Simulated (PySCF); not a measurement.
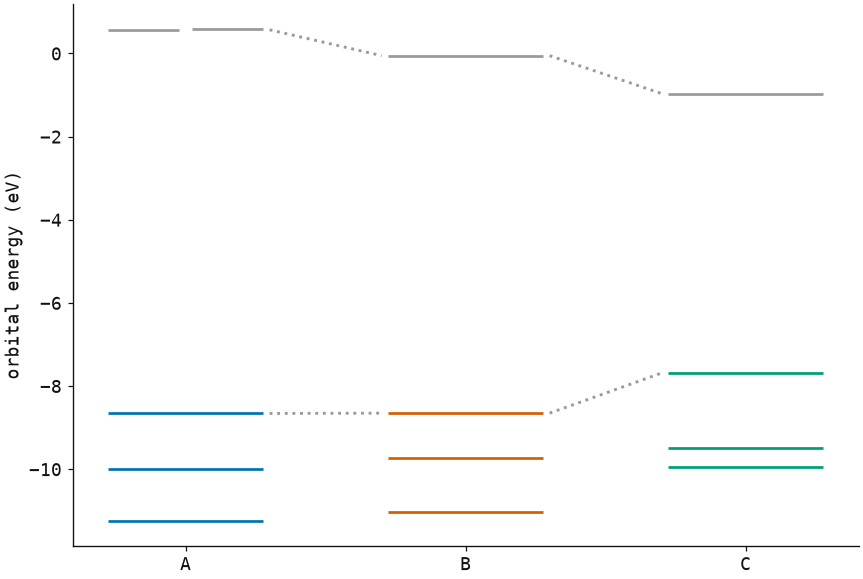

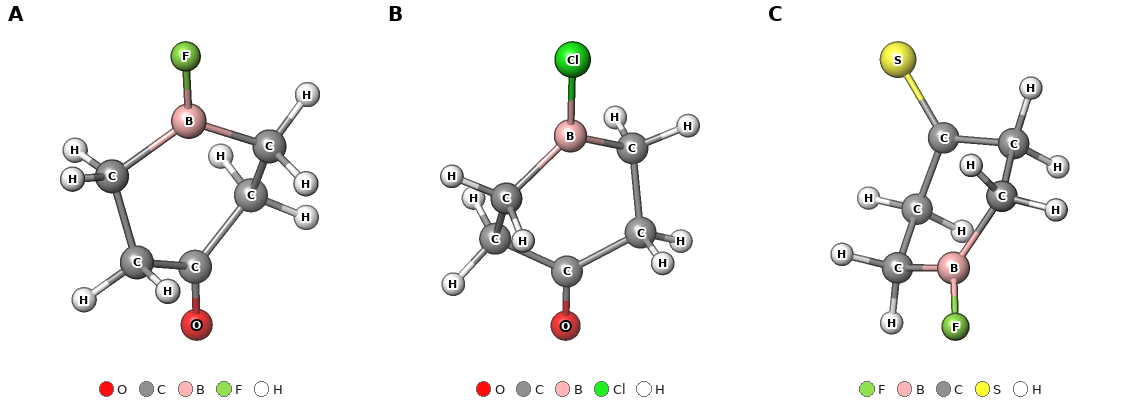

Related molecules: A is C₅H₈BFO, SMILES O=C1CCB(F)CC1; B is C₅H₈BClO, SMILES O=C1CCB(Cl)CC1; C is C₅H₈BFS, SMILES FB1CCC(=S)CC1. Frontier orbital energies, CAM-B3LYP/def2-SVPD with PySCF 2.14.0, at a GFN2-xTB geometry (no frequency check); drawn are at most three filled levels and, in grey, the LUMO with any level within 0.03 eV of it; dotted lines join the HOMOs and the LUMOs.

Question: What does the change do to the frontier levels?

Answer: From A to B the HOMO hardly moves and the LUMO falls by 0.62 eV, so the separation goes from 9.23 to 8.60 eV. From A to C the HOMO rises by 0.97 eV and the LUMO falls by 1.53 eV, so the separation goes from 9.23 to 6.72 eV.

Limits of at least one run: empty levels above zero depend strongly on the basis; one conformer of a flexible molecule; the tight-binding geometry is rougher than a DFT one and adds to the error.

Time and hardware: 3 timed runs behind this (TDDFT CAM-B3LYP/def2-SVPD; inputs of 16 atoms) took 98 s to 2 min of wall time each, on one thread of Arm Neoverse N1. The hosts were shared with other jobs.
